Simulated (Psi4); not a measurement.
**Run report: AlH₃, single-point calculation (part 1 of 2)**

System: AlH₃, multiplicity 3.
Method: OMP2/def2-TZVPPD, UHF (Psi4 1.11).

The geometry is that of the parent species in another charge or spin state. The geometry comes from this level: PBE0-D4/def2-TZVP.

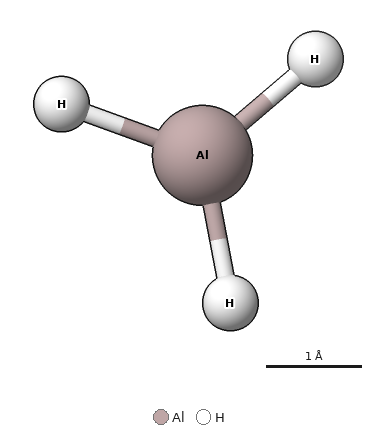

**Figure 1.** The structure as given in the input (ball-and-stick view, seen on its broad side). Sticks mark near contacts. Bond lengths as drawn: Al–H 1.59 Å.

The input (input.json)
```
{
 "schema_name": "qcschema_input",
 "schema_version": 1,
 "molecule": {
  "schema_name": "qcschema_molecule",
  "schema_version": 2,
  "symbols": ["Al", "H", "H", "H"],
  "geometry": [0.02588925, -0.02796795, -0.0096376, 1.19657458, 1.26781726, 2.42565245, -2.53374479, -1.57225214, 0.19861022, 1.41616076, 0.21864131, -2.65298651],
  "molecular_charge": 0,
  "molecular_multiplicity": 3,
  "fix_symmetry": "c1"
 },
 "driver": "energy",
 "model": {
  "method": "omp2",
  "basis": "def2-TZVPPD"
 },
 "keywords": {
  "reference": "uhf",
  "puream": true,
  "e_convergence": 1e-09,
  "d_convergence": 1e-08,
  "scf_type": "pk",
  "num_frozen_docc": 5,
  "maxiter": 100
 }
}
```

Launch command:
```bash
psi4 --qcschema input.json -n 1 --memory 2200MB
```

Log
```
Psi4 1.11 release

   => Loading Basis Set <=

    Name: DEF2-TZVPPD
    Role: ORBITAL
    Keyword: BASIS

         ---------------------------------------------------------
                                   SCF
                              UHF Reference
                        1 Threads,   2098 MiB Core
         ---------------------------------------------------------

  ==> Geometry <==

    Molecular point group: c1
    Full point group: C1

    Geometry (in Bohr), charge = 0, multiplicity = 3:

       Center              X                  Y                   Z               Mass
    ------------   -----------------  -----------------  -----------------  -----------------
         AL          -0.000044430940     0.000063472963    -0.000006346893    26.981538530000
         H            1.170640899060     1.295848682963     2.435283703107     1.007825032230
         H           -2.559678470940    -1.544220717037     0.208241473107     1.007825032230
         H            1.390227079060     0.246672732963    -2.643355256893     1.007825032230

  Running in c1 symmetry.

  Rotational constants: A =      4.43438  B =      4.43420  C =      2.21715 [cm^-1]
  Rotational constants: A = 132939.30178  B = 132934.09042  C =  66468.35582 [MHz]
  Nuclear repulsion =   13.592190812029287

  Charge       = 0
  Multiplicity = 3
  Electrons    = 16
  Nalpha       = 9
  Nbeta        = 7

  ==> Algorithm <==

  SCF Algorithm Type is PK.
  DIIS enabled.
  MOM disabled.
  Fractional occupation disabled.
  Guess Type is SAD.
  Energy threshold   = 1.00e-09
  Density threshold  = 1.00e-08
  Integral threshold = 1.00e-12

  ==> Primary Basis <==

  Basis Set: DEF2-TZVPPD
    Blend: DEF2-TZVPPD
    Number of shells: 37
    Number of basis functions: 99
    Number of Cartesian functions: 109
    Spherical Harmonics?: true
    Max angular momentum: 3

  ==> Integral Setup <==

  Using in-core PK algorithm.
   Calculation information:
      Number of atoms:                   4
      Number of AO shells:              37
      Number of primitives:             56
      Number of atomic orbitals:       109
      Number of basis functions:        99

      Integral cutoff                 1.00e-12
      Number of threads:                 1

  Performing in-core PK
  Using 24507450 doubles for integral storage.
  We computed 247174 shell quartets total.
  Whereas there are 247456 unique shell quartets.

  ==> DiskJK: Disk-Based J/K Matrices <==

    J tasked:                  Yes
    K tasked:                  Yes
    wK tasked:                  No
    Memory [MiB]:             1573
    Schwarz Cutoff:          1E-12

  Minimum eigenvalue in the overlap matrix is 9.2960666263E-04.
  Reciprocal condition number of the overlap matrix is 1.5805207567E-04.
    Using symmetric orthogonalization.

  ==> Pre-Iterations <==

  SCF Guess: Superposition of Atomic Densities via on-the-fly atomic UHF (no occupation information).

   -------------------------
    Irrep   Nso     Nmo
   -------------------------
     A         99      99
   -------------------------
    Total      99      99
   -------------------------

  ==> Iterations <==

                        Total Energy        Delta E     RMS |[F,P]|

   @UHF iter SAD:  -243.01260874725784   -2.43013e+02   0.00000e+00
   @UHF iter   1:  -243.42093424486262   -4.08325e-01   1.66867e-03 DIIS/ADIIS
   @UHF iter   2:  -243.44422226202627   -2.32880e-02   5.88867e-04 DIIS/ADIIS
   @UHF iter   3:  -243.44988414574934   -5.66188e-03   3.41549e-04 DIIS/ADIIS
   @UHF iter   4:  -243.45396485725425   -4.08071e-03   1.84221e-04 DIIS/ADIIS
   @UHF iter   5:  -243.45591408661807   -1.94923e-03   1.07006e-04 DIIS/ADIIS
   @UHF iter   6:  -243.45663015085782   -7.16064e-04   6.81910e-05 DIIS
   @UHF iter   7:  -243.45695909430279   -3.28943e-04   2.88978e-05 DIIS
   @UHF iter   8:  -243.45699321809593   -3.41238e-05   1.22741e-05 DIIS
   @UHF iter   9:  -243.45699897451297   -5.75642e-06   5.15308e-06 DIIS
   @UHF iter  10:  -243.45699992157242   -9.47059e-07   3.42563e-06 DIIS
   @UHF iter  11:  -243.45700031256408   -3.90992e-07   1.66297e-06 DIIS
   @UHF iter  12:  -243.45700051899314   -2.06429e-07   1.13777e-06 DIIS
   @UHF iter  13:  -243.45700067080310   -1.51810e-07   6.63096e-07 DIIS
   @UHF iter  14:  -243.45700073081301   -6.00099e-08   2.13034e-07 DIIS
   @UHF iter  15:  -243.45700073473037   -3.91736e-09   3.94031e-08 DIIS
   @UHF iter  16:  -243.45700073476542   -3.50440e-11   7.75800e-09 DIIS
  Energy and wave function converged.

  ==> Post-Iterations <==

   @Spin Contamination Metric:   6.032141908E-03
   @S^2 Expected:                2.000000000E+00
   @S^2 Observed:                2.006032142E+00
   @S   Expected:                1.000000000E+00
   @S   Observed:                1.000000000E+00

    Orbital Energies [Eh]
    ---------------------

    Alpha Occupied:

       1A    -58.486790     2A     -4.905117     3A     -3.224927
       4A     -3.222966     5A     -3.215432     6A     -0.748527
       7A     -0.524920     8A     -0.436718     9A     -0.223907

    Alpha Virtual:

      10A      0.040726    11A      0.068421    12A      0.081272
      13A      0.102110    14A      0.104130    15A      0.111647
      16A      0.119778    17A      0.151697    18A      0.176037
      19A      0.214320    20A      0.221498    21A      0.238480
      22A      0.240082    23A      0.280717    24A      0.295574
      25A      0.296731    26A      0.332064    27A      0.346899
      28A      0.357320    29A      0.357382    30A      0.386479
      31A      0.393789    32A      0.456890    33A      0.457792
      34A      0.512565    35A      0.556155    36A      0.591759
      37A      0.648954    38A      0.712554    39A      0.750324
      40A      0.824951    41A      0.860998    42A      0.895418
      43A      0.940230    44A      0.945169    45A      0.947272
      46A      0.951847    47A      1.000903    48A      1.012649
      49A      1.036142    50A      1.067544    51A      1.203526
      52A      1.203753    53A      1.240996    54A      1.284032
      55A      1.296611    56A      1.332639    57A      1.509296
      58A      1.635383    59A      1.666066    60A      1.729409
      61A      2.155642    62A      2.391129    63A      2.412573
      64A      2.923085    65A      3.125549    66A      3.162800
      67A      3.331884    68A      3.376353    69A      3.379453
      70A      3.425285    71A      3.450139    72A      3.546139
      73A      3.580313    74A      3.590587    75A      3.603686
      76A      3.625944    77A      3.641612    78A      3.647914
      79A      3.765655    80A      3.866692    81A      3.875653
      82A      3.924845    83A      3.931905    84A      3.947728
      85A      4.100651    86A      4.137447    87A      4.201833
      88A      4.301311    89A      4.328567    90A      4.331521
      91A      4.393724    92A      4.568805    93A      4.600768
      94A      4.774338    95A      4.853162    96A      8.995786
      97A      9.862774    98A     10.278104    99A     10.291972

    Beta Occupied:

       1A    -58.481627     2A     -4.898316     3A     -3.212350
       4A     -3.210993     5A     -3.206400     6A     -0.524900
       7A     -0.421708

    Beta Virtual:

       8A     -0.109887     9A      0.052335    10A      0.065825
      11A      0.093955    12A      0.107210    13A      0.115628
      14A      0.122015    15A      0.124183    16A      0.147275
      17A      0.154749    18A      0.216994    19A      0.237899
      20A      0.247382    21A      0.252647    22A      0.290986
      23A      0.304963    24A      0.312674    25A      0.315662
      26A      0.344648    27A      0.353033    28A      0.378031
      29A      0.399576    30A      0.411854    31A      0.419587
      32A      0.468036    33A      0.480760    34A      0.551399
      35A      0.588320    36A      0.597935    37A      0.682357
      38A      0.753807    39A      0.764796    40A      0.886649
      41A      0.907403    42A      0.913301    43A      0.955500
      44A      0.960252    45A      0.977594    46A      0.979009
      47A      1.025984    48A      1.035375    49A      1.068500
      50A      1.085392    51A      1.233812    52A      1.243886
      53A      1.262911    54A      1.288475    55A      1.313820
      56A      1.343114    57A      1.543937    58A      1.647664
      59A      1.690369    60A      1.733965    61A      2.182105
      62A      2.409146    63A      2.416924    64A      3.009478
      65A      3.132714    66A      3.166008    67A      3.376672
      68A      3.403246    69A      3.425778    70A      3.453440
      71A      3.456000    72A      3.558334    73A      3.592649
      74A      3.599946    75A      3.613873    76A      3.642213
      77A      3.651111    78A      3.672239    79A      3.814134
      80A      3.891235    81A      3.895397    82A      3.937876
      83A      3.946845    84A      3.952927    85A      4.163101
      86A      4.165865    87A      4.212963    88A      4.304938
      89A      4.331415    90A      4.351865    91A      4.402373
      92A      4.606272    93A      4.608876    94A      4.787627
      95A      4.855550    96A      9.002815    97A      9.875147
      98A     10.285675    99A     10.294415

    Final Occupation by Irrep:
              A
    DOCC [     7 ]
    SOCC [     2 ]
    NA   [     9 ]
    NB   [     7 ]

  @UHF Final Energy:  -243.45700073476542

   => Energetics <=

    Nuclear Repulsion Energy =             13.5921908120292869
    One-Electron Energy =                -365.1527844848811810
    Two-Electron Energy =                 108.1035929380864786
    Total Energy =                       -243.4570007347654155

  UHF NO Occupations:
  HONO-2 :    7  A 1.9971675
  HONO-1 :    8  A 1.0000000
  HONO-0 :    9  A 1.0000000
  LUNO+0 :   10  A 0.0028325
  LUNO+1 :   11  A 0.0001817
  LUNO+2 :   12  A 0.0000037
  LUNO+3 :   13  A 0.0000018

Computation Completed

Properties will be evaluated at   0.000000,   0.000000,   0.000000 [a0]

Properties computed using the SCF density matrix

 Multipole Moments:

 ------------------------------------------------------------------------------------
     Multipole            Electronic (a.u.)      Nuclear  (a.u.)        Total (a.u.)
 ------------------------------------------------------------------------------------

 L = 1.  Multiply by 2.5417464519 to convert [e a0] to [Debye]
 Dipole X            :          0.4361939            0.0006119            0.4368058
 Dipole Y            :          0.0768466           -0.0008742            0.0759724
 Dipole Z            :         -0.8286856            0.0000874           -0.8285982
 Magnitude           :                                                    0.9397586

 ------------------------------------------------------------------------------------

	total time  =          2 seconds =       0.03 minutes
  Constructing Basis Sets for DFOCC...

   => Loading Basis Set <=

    Name: (DEF2-TZVPPD AUX)
    Role: JKFIT
    Keyword: DF_BASIS_SCF

   => Loading Basis Set <=

    Name: (DEF2-TZVPPD AUX)
    Role: RIFIT
    Keyword: DF_BASIS_CC
```

Time and hardware: the Psi4 run behind this (4 atoms in its input) took 25 s of wall time on one thread of AMD EPYC 7R43 (Zen 3). The host was shared with other jobs.
